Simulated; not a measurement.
# Structure: Puckered GeS 3 layers

Puckered GeS 3 layers; a = 4.289 Å and b = 3.702 Å in the plane. The picture shows the structure after relaxing cell and atoms with PBE with D3(BJ) dispersion.

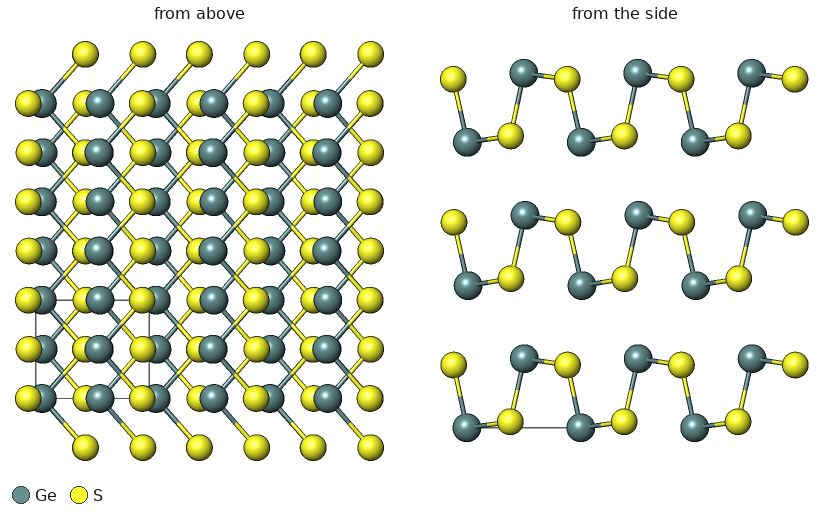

Three layers lie on one another. The gap between them, from the highest nuclei of one to the lowest of the next, measures 2.75 Å, and no bonds cross it. The closest atoms on its two sides are 3.47 Å apart. Around each Ge lie three S, 2.41–2.48 Å away.

Cost of the run (cell relaxation, PBE-D3(BJ), GeS, 12 atoms, k-mesh 8×8×1, cutoff 420 eV): 9 min of wall time on 4 threads of Intel Xeon at 2.50GHz (Skylake/Cascade Lake), shared host.
